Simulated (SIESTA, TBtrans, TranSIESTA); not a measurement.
# Transport through 4 layers of NaF(001) between Nb(100) leads (relaxed at zero bias, lead layers held), part 3 of 4

Which level of theory is enough for the transmission of 4 layers of NaF(001) between Nb(100) leads (relaxed at zero bias, lead layers held)? The current runs along the third cell vector; the first and last atoms are layers of the leads.

SIESTA 5.4.2, TranSIESTA 5.4.2 and TBtrans 5.4.2; PBE, numerical atomic orbitals (DZP), PseudoDojo norm-conserving files converted to PSML; other levels are named step by step (the session's first sound run).

So far, conductance (G₀): step 6 (T(E) at 0 V) 8.2e-4. Also open channels of the lead: step 6 2.68.

### 7. Self-consistent junction, 0 V, case basis SZP, periodic cell

This step: PBE, numerical atomic orbitals (SZP), PseudoDojo norm-conserving files converted to PSML; periodic run of the junction (SIESTA 5.4.2).

Changed here: basis SZP, periodic cell. A smaller basis is cheaper as a rule and a larger one more complete; the conductance shows what that is worth. The electrode was run again at this level first.

Contents of DEV.fdf:

```
SystemLabel DEV
NumberOfAtoms 20
NumberOfSpecies 3
%block ChemicalSpeciesLabel
  1 41 Nb
  2 9 F
  3 11 Na
%endblock ChemicalSpeciesLabel
LatticeConstant 1.0 Ang
%block LatticeVectors
  3.320000 0.000000 0.000000
  0.000000 3.320000 0.000000
  0.000000 0.000000 30.160000
%endblock LatticeVectors
AtomicCoordinatesFormat Ang
%block AtomicCoordinatesAndAtomicSpecies
  0.000000 0.000000 0.830000 1
  1.660000 1.660000 2.490000 1
  0.000000 0.000000 4.150000 1
  1.660000 1.660000 5.810000 1
  -0.000000 0.000000 7.500462 1
  1.660000 1.660000 8.975787 1
  1.660000 1.660000 11.490623 2
  0.000000 0.000000 11.488082 3
  0.000000 -0.000000 13.895043 2
  1.660000 1.660000 13.918402 3
  1.660000 1.660000 16.264228 2
  0.000000 -0.000000 16.241447 3
  0.000000 -0.000000 18.668007 2
  1.660000 1.660000 18.671382 3
  0.000000 0.000000 21.184132 1
  1.660000 1.660000 22.659496 1
  0.000000 0.000000 24.350000 1
  1.660000 1.660000 26.010000 1
  0.000000 0.000000 27.670000 1
  1.660000 1.660000 29.330000 1
%endblock AtomicCoordinatesAndAtomicSpecies
XC.Functional GGA
XC.Authors PBE
PAO.BasisSize SZP
PAO.EnergyShift 0.01 Ry
PAO.SplitNorm 0.15
Mesh.Cutoff 300 Ry
ElectronicTemperature 300 K
Spin non-polarized
MaxSCFIterations 200
SCF.MustConverge true
SCF.DM.Tolerance 0.0001
SCF.H.Tolerance 0.001 eV
SCF.Mixer.Method Pulay
SCF.Mixer.Weight 0.05
SCF.Mixer.History 10
WriteMullikenPop 1
%block kgrid.MonkhorstPack
  8 0 0 0.0
  0 8 0 0.0
  0 0 2 0.0
%endblock kgrid.MonkhorstPack
%block TS.Elecs
  Left
  Right
%endblock TS.Elecs
%block TS.Elec.Left
  HS ELEC.TSHS
  DM-init bulk
  chemical-potential Left
  semi-inf-direction -A3
  electrode-position 1
  bulk true
  Eta 0.0001 eV
  Out-of-core true
  tbt.Out-of-core false
%endblock TS.Elec.Left
%block TS.Elec.Right
  HS ELEC.TSHS
  DM-init bulk
  chemical-potential Right
  semi-inf-direction +A3
  electrode-position end -1
  bulk true
  Eta 0.0001 eV
  Out-of-core true
  tbt.Out-of-core false
%endblock TS.Elec.Right
%block TS.ChemPots
  Left
  Right
%endblock TS.ChemPots
%block TS.ChemPot.Left
  mu V/2
  contour.eq
    begin
      C-Left
      T-Left
    end
%endblock TS.ChemPot.Left
%block TS.Contour.C-Left
  part circle
  from -80.0 eV + V/2 to -10 kT + V/2
  points 40
  method g-legendre
%endblock TS.Contour.C-Left
%block TS.Contour.T-Left
  part tail
  from prev to inf
  points 10
  method g-fermi
%endblock TS.Contour.T-Left
%block TS.ChemPot.Right
  mu -V/2
  contour.eq
    begin
      C-Right
      T-Right
    end
%endblock TS.ChemPot.Right
%block TS.Contour.C-Right
  part circle
  from -80.0 eV - V/2 to -10 kT - V/2
  points 40
  method g-legendre
%endblock TS.Contour.C-Right
%block TS.Contour.T-Right
  part tail
  from prev to inf
  points 10
  method g-fermi
%endblock TS.Contour.T-Right
TS.Elecs.Neglect.Principal true
TS.Contours.Eq.Pole 2.5 eV
%block TS.Contours.nEq
  neq
%endblock TS.Contours.nEq
%block TS.Contour.nEq.neq
  part line
  from -|V|/2 - 5 kT to |V|/2 + 5 kT
  delta 0.02 eV
  method mid-rule
%endblock TS.Contour.nEq.neq
Diag.ParallelOverK true
SaveElectrostaticPotential true
DM.UseSaveDM true
SolutionMethod diagon
TS.HS.Save true
```

Started as:

```
$ OMP_NUM_THREADS=1 mpirun -n 4 siesta DEV.fdf > szp.scf0.out
```

The program printed:

```text
[...]
initatomlists: Number of atoms, orbitals, and projectors:     20   224   300
siesta: k-grid: Number of k-points = 77
Attempting to read DM from file... Failed...
InitMesh: MESH = 36 x 36 x 320 = 414720
[...]
iscf     Eharris(eV)        E_KS(eV)     FreeEng(eV)     dDmax    Ef(eV) dHmax(eV)
[...]
scf:   26   -27990.897665   -27990.897660   -27990.940110  0.000256 -3.769320  0.002536
   scf:   27   -27990.897670   -27990.897665   -27990.940110  0.000051 -3.769226  0.002342
   scf:   28   -27990.897667   -27990.897666   -27990.940110  0.000095 -3.769175  0.001277
   scf:   29   -27990.897671   -27990.897669   -27990.940110  0.000092 -3.769086  0.000642
[...]
SCF Convergence by DM+H criterion
max |DM_out - DM_in|         :     0.0000916018
max |H_out - H_in|      (eV) :     0.0006417918
SCF cycle converged after 29 iterations
siesta:         Total =  -27990.897669
siesta:         Fermi =      -3.769086
Job completed
```

The job ended after 58 s (4 MPI ranks of Arm Neoverse V2, shared host; peak memory 1 GiB).

The potential energy less E_F, planar mean oscillates, so the rows of the table below give means over windows of 2.5 Å about each position, cut where the curve ends. Its first 14 maxima inside the range that stand out by 2 % of the span (Å: eV): 1.7: -6.14, 3.3: -6.10, 5.0: -6.19, 6.7: -5.78, 8.2: -9.31, 10.4: 0.111, 12.7: -0.292, 15.1: -0.633, 17.4: -0.290, 19.8: 0.114, 22.0: -9.31, 23.5: -5.78, 25.2: -6.19, 26.9: -6.10. Its first 14 minima: 0.8: -24.1, 2.5: -23.9, 4.1: -24.1, 5.8: -24.1, 7.5: -24.2, 9.0: -24.6, 11.5: -13.7, 13.9: -13.9, 16.2: -13.9, 18.7: -13.7, 21.2: -24.6, 22.6: -24.2, 24.3: -24.1, 26.0: -24.1.

Electrostatic, planar mean. The potential energy less E_F, planar mean by z; means over each step:

```
z (Å)  potential energy less E_F, planar mean (eV)
  0.0                                        -16.0
  2.5                                        -12.4
  5.0                                        -16.1
  7.5                                        -13.7
 10.0                                        -7.64
 12.5                                        -4.77
 15.0                                        -5.49
 17.5                                        -4.89
 20.0                                        -6.89
 22.5                                        -14.5
 25.0                                        -15.7
 27.5                                        -12.7
 30.0                                        -16.1
```

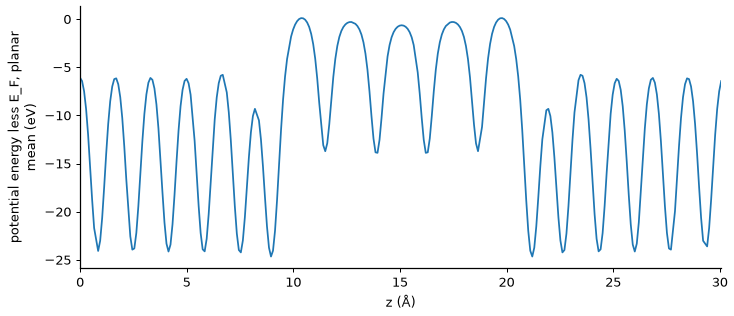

Potential energy less E_F, planar mean, plotted against z.

Counted from each run's Fermi level, the end layer's on-site energies lie 0.020 eV from those of the bulk electrode, a small step on average.

### 8. Transmission at zero bias

This step: PBE, numerical atomic orbitals (SZP), PseudoDojo norm-conserving files converted to PSML; Hamiltonian of the periodic cell between leads' self-energies (TBtrans 5.4.2).

Contents of TBT.fdf:

```
TS.Voltage 0 eV
TBT.HS DEV.TSHS
%block TBT.k
  16 0 0 0.0
  0 16 0 0.0
  0 0 1 0.0
%endblock TBT.k
%block TBT.Contour.line
  from -0.62 eV to 0.62 eV
  delta 0.04 eV
  method mid-rule
%endblock TBT.Contour.line
TBT.T.Bulk true
TBT.DOS.Gf true
TBT.T.Eig 0
TBT.Elecs.Eta 0.0001 eV
%include DEV.fdf
```

Started as:

```
$ OMP_NUM_THREADS=1 mpirun -n 4 tbtrans TBT.fdf > szp.tbt0.out
```

The program printed:

```text
[set-up: chosen lines alone; mixer, timer, moment and ruler lines and repeats of a warning are left out throughout]
                           *  WELCOME TO TBtrans  *
reinit: Reading from file TBT.fdf
reinit: System Label: DEV
tbt: Number of transport k-points = 130
tbt: Electronic temperature (reference)             =  300.0000 K
tbt: No applied bias
tbt:           >> Electrodes <<
tbt: >> Left
tbt:   Chemical shift                               =    0.000000 eV
tbt:   Electronic temperature                       =  300.000000 K
[...]
tbt:   Chemical shift                               =    0.000000 eV
tbt:   Electronic temperature                       =  300.000000 K
tbt:   Electrode self-energy imaginary Eta          =  0.1000E-03 eV
ts:              >> TBtrans contour <<
 Left principal cell is perfect!
 Right principal cell is perfect!
Region (12): [A]-device
  [ 5 -- 16 ]
  [ 1 -- 4 ]
  [ 17 -- 20 ]
  [ 12 -- 16 ]
Region (3): [TRI] device region
tbt: [memory] sum of electrode and sparse: 4.805 MB
tbt: Estimated file size of DEV.TBT.nc: 3.498 MB
[...]
Currents (ensure entire Fermi function window):
Left -> Right, V [V] / I [A]:  0.00000     V /  0.00000     A
Left -> Right, V [V] / P [W]:  0.00000     V /  0.00000     W
```

The job ended after 21 s (4 MPI ranks; peak memory 0.19 GiB).

One spin. Table of transmission by energy, zero at the Fermi level:

```
energy (eV)  transmission
     -0.600        9.4e-5
     -0.520        5.0e-5
     -0.400       0.00162
     -0.320        1.7e-4
     -0.240        4.6e-4
     -0.200       0.00424
     -0.120        5.9e-4
     -0.040        7.0e-4
      0.000       0.00120
      0.040       0.00174
      0.120        0.0150
      0.240        0.0209
      0.320        0.0236
      0.400       0.00827
      0.520        0.0297
      0.600        0.0408
```

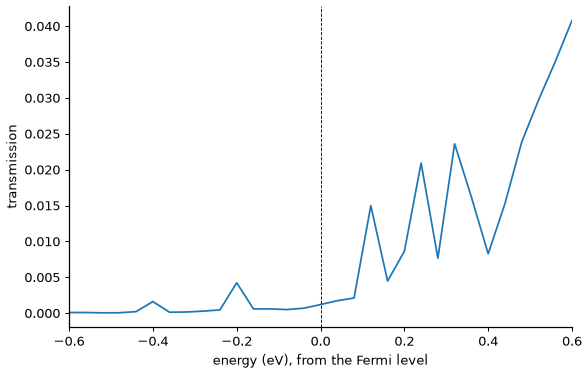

Transmission against energy.

The conductance is 0.00139 G0, 1.7 times that of the case periodic cell. That is a thermal mean; T at the Fermi level itself gives 0.00120 G0. Per area that is a resistance of 1.02 Ω µm².

### 9. Self-consistent junction, 0 V, case functional LDA, periodic cell

This step: LDA, numerical atomic orbitals (DZP), PseudoDojo norm-conserving files converted to PSML; periodic run of the junction (SIESTA 5.4.2).

Changed here: functional LDA, periodic cell. The functional moves the levels of the channel against the Fermi level. The electrode was run again at this level first.

DEV.fdf: that of step 7 with these lines changed.

```diff
@@ -37,5 +37,5 @@
 %endblock AtomicCoordinatesAndAtomicSpecies
-XC.Functional GGA
-XC.Authors PBE
-PAO.BasisSize SZP
+XC.Functional LDA
+XC.Authors PW92
+PAO.BasisSize DZP
 PAO.EnergyShift 0.01 Ry
```

Started as:

```
$ OMP_NUM_THREADS=1 mpirun -n 4 siesta DEV.fdf > lda.scf0.out
```

The program printed:

```text
[...]
initatomlists: Number of atoms, orbitals, and projectors:     20   316   300
siesta: k-grid: Number of k-points = 77
Attempting to read DM from file... Failed...
InitMesh: MESH = 36 x 36 x 320 = 414720
[...]
iscf     Eharris(eV)        E_KS(eV)     FreeEng(eV)     dDmax    Ef(eV) dHmax(eV)
[...]
scf:   28   -27994.292160   -27994.292157   -27994.334193  0.000060 -4.146571  0.002607
   scf:   29   -27994.292159   -27994.292158   -27994.334193  0.000013 -4.146559  0.002351
   scf:   30   -27994.292168   -27994.292163   -27994.334194  0.000108 -4.146572  0.000268
   scf:   31   -27994.292164   -27994.292163   -27994.334194  0.000008 -4.146579  0.000280
[...]
SCF Convergence by DM+H criterion
max |DM_out - DM_in|         :     0.0000084198
max |H_out - H_in|      (eV) :     0.0002800459
SCF cycle converged after 31 iterations
siesta:         Total =  -27994.292163
siesta:         Fermi =      -4.146579
Job completed
```

The job ended after 2 min (4 MPI ranks; peak memory 1.1 GiB).

The potential energy less E_F, planar mean oscillates, so the rows of the table below give means over windows of 2.5 Å about each position, cut where the curve ends. Its first 14 maxima inside the range that stand out by 2 % of the span (Å: eV): 1.7: -5.85, 3.3: -5.82, 5.0: -5.91, 6.7: -5.51, 8.2: -9.01, 10.5: 0.658, 12.7: 0.718, 15.1: 0.468, 17.4: 0.720, 19.7: 0.661, 22.0: -9.01, 23.5: -5.51, 25.2: -5.91, 26.9: -5.82. Its first 14 minima: 0.8: -23.9, 2.5: -23.8, 4.1: -24.0, 5.8: -24.0, 7.5: -24.1, 9.0: -24.5, 11.5: -13.1, 13.9: -13.1, 16.2: -13.1, 18.7: -13.1, 21.2: -24.5, 22.6: -24.1, 24.3: -24.0, 26.0: -24.0.

Electrostatic, planar mean. Potential energy less E_F, planar mean against z; means over each step:

```
z (Å)  potential energy less E_F, planar mean (eV)
  0.0                                        -15.7
  2.5                                        -12.1
  5.0                                        -15.9
  7.5                                        -13.4
 10.0                                        -7.24
 12.5                                        -3.91
 15.0                                        -4.53
 17.5                                        -4.01
 20.0                                        -6.46
 22.5                                        -14.2
 25.0                                        -15.4
 27.5                                        -12.4
 30.0                                        -15.8
```

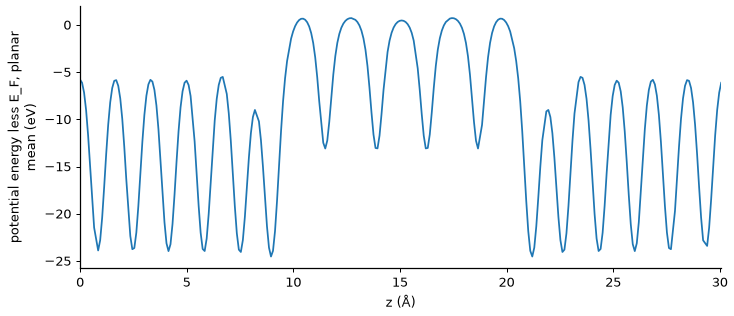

Potential energy less E_F, planar mean, plotted against z.

Counted from each run's Fermi level, the end layer's on-site energies lie 0.025 eV from those of the bulk electrode, a small step on average. The largest force on an atom between the electrode layers is 0.42 eV/Å.

### 10. T(E) at 0 V (run 2)

This step: LDA, numerical atomic orbitals (DZP), PseudoDojo norm-conserving files converted to PSML; Hamiltonian of the periodic cell between leads' self-energies (TBtrans 5.4.2).

TBT.fdf is that of step 8.

Started as:

```
$ OMP_NUM_THREADS=1 mpirun -n 4 tbtrans TBT.fdf > lda.tbt0.out
```

The program printed:

```text
[set-up: chosen lines alone; mixer, timer, moment and ruler lines and repeats of a warning are left out throughout]
                           *  WELCOME TO TBtrans  *
reinit: Reading from file TBT.fdf
reinit: System Label: DEV
tbt: Number of transport k-points = 130
tbt: Electronic temperature (reference)             =  300.0000 K
tbt: No applied bias
tbt:           >> Electrodes <<
tbt: >> Left
tbt:   Chemical shift                               =    0.000000 eV
tbt:   Electronic temperature                       =  300.000000 K
[...]
tbt:   Chemical shift                               =    0.000000 eV
tbt:   Electronic temperature                       =  300.000000 K
tbt:   Electrode self-energy imaginary Eta          =  0.1000E-03 eV
ts:              >> TBtrans contour <<
 Left principal cell is perfect!
 Right principal cell is perfect!
Region (12): [A]-device
  [ 5 -- 16 ]
  [ 1 -- 4 ]
  [ 17 -- 20 ]
  [ 12 -- 16 ]
Region (3): [TRI] device region
tbt: [memory] sum of electrode and sparse: 8.567 MB
tbt: Estimated file size of DEV.TBT.nc: 4.913 MB
[...]
Currents (ensure entire Fermi function window):
Left -> Right, V [V] / I [A]:  0.00000     V /  0.00000     A
Left -> Right, V [V] / P [W]:  0.00000     V /  0.00000     W
```

It took 57 s on 4 MPI ranks; peak memory 0.21 GiB.

One spin. Transmission against energy, zero at the Fermi level:

```
energy (eV)  transmission
     -0.600        6.2e-4
     -0.520        9.4e-5
     -0.440       0.00423
     -0.400        1.7e-4
     -0.320        2.0e-4
     -0.240        6.6e-4
     -0.160        6.3e-4
     -0.120        7.3e-4
     -0.040       0.00192
      0.000       0.00331
      0.040        0.0139
      0.120       0.00785
      0.160        0.0192
      0.240        0.0159
      0.320        0.0379
      0.400        0.0180
      0.440        0.0378
      0.520        0.0501
      0.600        0.0543
```

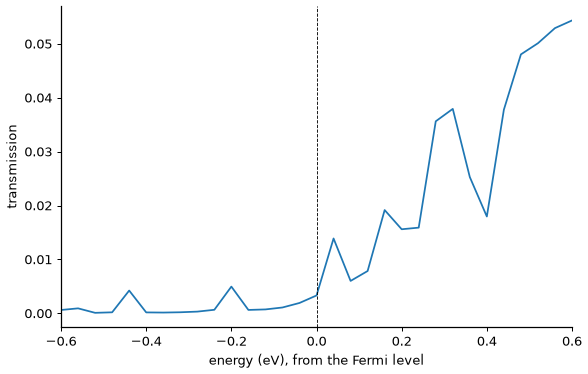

Transmission against energy.

The conductance is 0.00503 G0, 6.2 times that of the case periodic cell. That is a thermal mean; T at the Fermi level itself gives 0.00331 G0, and T(E) is not smooth near it. The layers next to the electrodes carry up to 3.3 times the density of states of their neighbours, as a mean over the energy window, which a clean join to the bulk electrodes would not give, so these densities of states aren't the junction's own. In two junctions of this kind that were run again with their own Hamiltonian in the electrode layers, the excess vanished and the conductance moved by 4 and 5 % (one of them with a smaller broadening too); single k-points can move more. One point of the energy grid, at +0.04 eV, carries about 57 % of the thermally weighted sum, so the grid doesn't resolve T(E) there and the value is uncertain. Per area that is a resistance of 0.283 Ω µm².

### 11. The junction at zero bias

This step: PBE, numerical atomic orbitals (DZP), PseudoDojo norm-conserving files converted to PSML; periodic run of the junction (SIESTA 5.4.2).

 The transverse mesh named in this case acts in the transmission step alone.

DEV.fdf: that of step 9 with these lines changed.

```diff
@@ -37,4 +37,4 @@
 %endblock AtomicCoordinatesAndAtomicSpecies
-XC.Functional LDA
-XC.Authors PW92
+XC.Functional GGA
+XC.Authors PBE
 PAO.BasisSize DZP
```

Started as:

```
$ OMP_NUM_THREADS=1 mpirun -n 4 siesta DEV.fdf > dense.scf0.out
```

The program printed:

```text
[...]
initatomlists: Number of atoms, orbitals, and projectors:     20   316   300
siesta: k-grid: Number of k-points = 77
Attempting to read DM from file... Failed...
InitMesh: MESH = 36 x 36 x 320 = 414720
[...]
iscf     Eharris(eV)        E_KS(eV)     FreeEng(eV)     dDmax    Ef(eV) dHmax(eV)
[...]
scf:   24   -27994.432382   -27994.432383   -27994.473476  0.000296 -3.856626  0.003587
   scf:   25   -27994.432384   -27994.432384   -27994.473476  0.000073 -3.856587  0.003395
   scf:   26   -27994.432390   -27994.432387   -27994.473477  0.000078 -3.856459  0.001177
   scf:   27   -27994.432386   -27994.432386   -27994.473477  0.000007 -3.856461  0.000712
[...]
SCF Convergence by DM+H criterion
max |DM_out - DM_in|         :     0.0000068649
max |H_out - H_in|      (eV) :     0.0007122685
SCF cycle converged after 27 iterations
siesta:         Total =  -27994.432386
siesta:         Fermi =      -3.856461
Job completed
```

Elapsed: 1.7 min, on 4 MPI ranks; peak memory 1.1 GiB.

The potential energy less E_F, planar mean oscillates, so the rows of the table below give means over windows of 2 Å about each position, cut where the curve ends. Its first 14 maxima inside the range that stand out by 2 % of the span (Å: eV): 1.7: -6.14, 3.3: -6.10, 5.0: -6.19, 6.7: -5.79, 8.2: -9.32, 10.5: 0.211, 12.7: 0.0655, 15.1: -0.240, 17.4: 0.0675, 19.7: 0.213, 22.0: -9.32, 23.5: -5.79, 25.2: -6.19, 26.9: -6.10. Its first 14 minima: 0.8: -24.0, 2.5: -23.9, 4.1: -24.1, 5.8: -24.1, 7.5: -24.2, 9.0: -24.7, 11.5: -13.6, 13.9: -13.7, 16.2: -13.7, 18.7: -13.6, 21.2: -24.7, 22.6: -24.2, 24.3: -24.1, 26.0: -24.1.

Electrostatic, planar mean. Potential energy less E_F, planar mean against z; means over each step:

```
z (Å)  potential energy less E_F, planar mean (eV)
    0                                        -15.6
    2                                        -14.5
    4                                        -13.1
    6                                        -13.1
    8                                        -17.1
   10                                        -5.76
   12                                        -4.79
   14                                        -5.36
   16                                        -5.32
   18                                        -4.41
   20                                        -4.31
   22                                        -17.9
   24                                        -13.6
   26                                        -12.9
   28                                        -13.6
   30                                        -16.9
```

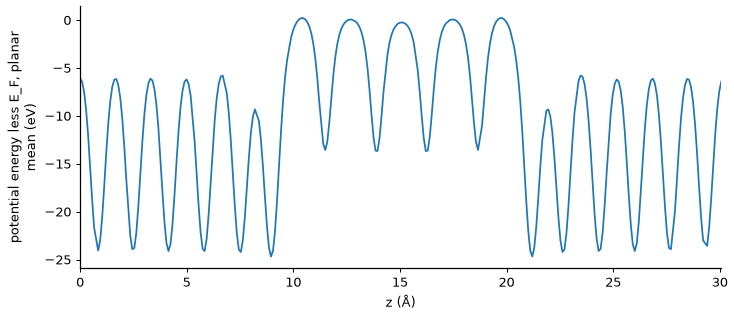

Potential energy less E_F, planar mean, plotted against z.

Counted from each run's Fermi level, the end layer's on-site energies lie 0.022 eV from those of the bulk electrode, a small step on average.

(Part 3 of 4 ends here.)

[Logs are printed without paths, hosts, clocks, repeated set-up lines and the standing remarks that a program may print on its own settings, such as how far it seeks lower states.]

[Hosts, paths, dates, database ids (printed as entryN), source tags and the programs' standing remarks are cut or masked in the printed files.]

[The hand estimate by Mott's formula is printed only where it lies within 25 % of the full integral.]
